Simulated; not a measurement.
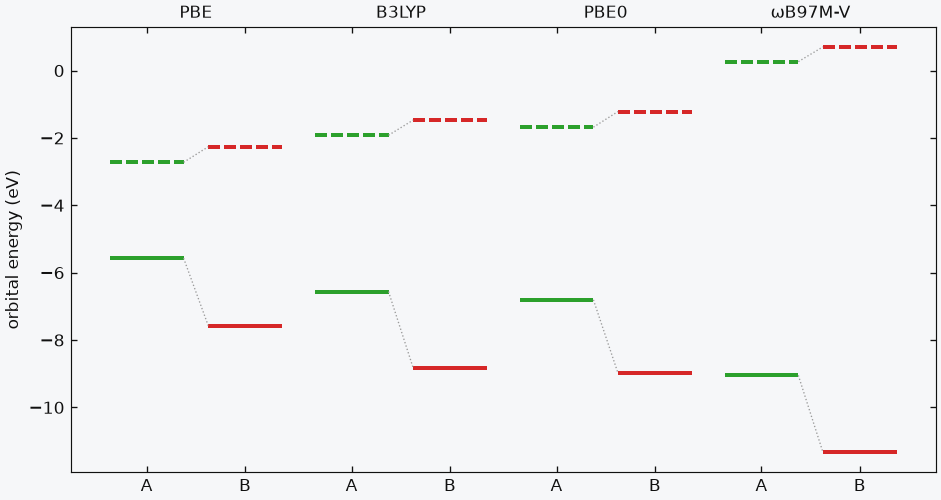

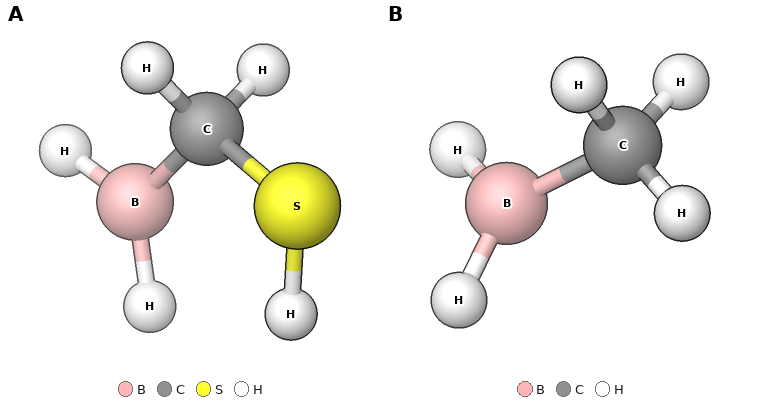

One change: A, CH₅BS (SMILES BCS), becomes B, CH₅B (SMILES BC). SH on C is replaced by H. HOMO (solid) and LUMO (dashed) computed in def2-TZVPP at PBE0-D4/def2-TZVP geometries, both minima by their frequencies, gas phase. Empty levels above zero depend strongly on the basis.

What does the change do to HOMO and LUMO?

PBE: the HOMO falls by 2.00 eV, the LUMO rises by 0.46 eV, and the separation goes from 2.85 to 5.31 eV. B3LYP: the HOMO falls by 2.26 eV, the LUMO rises by 0.45 eV, and the separation goes from 4.64 to 7.35 eV. PBE0: the HOMO falls by 2.18 eV, the LUMO rises by 0.46 eV, and the separation goes from 5.13 to 7.77 eV. ωB97M-V: the HOMO falls by 2.28 eV, the LUMO rises by 0.44 eV, and the separation goes from 9.31 to 12.04 eV.

Do the functionals agree on the effect?

They agree on the direction for both levels; the HOMO shift lies between −2.28 and −2.00 eV and the LUMO shift between 0.44 and 0.46 eV, while the separations themselves differ by up to 6.7 eV between functionals.
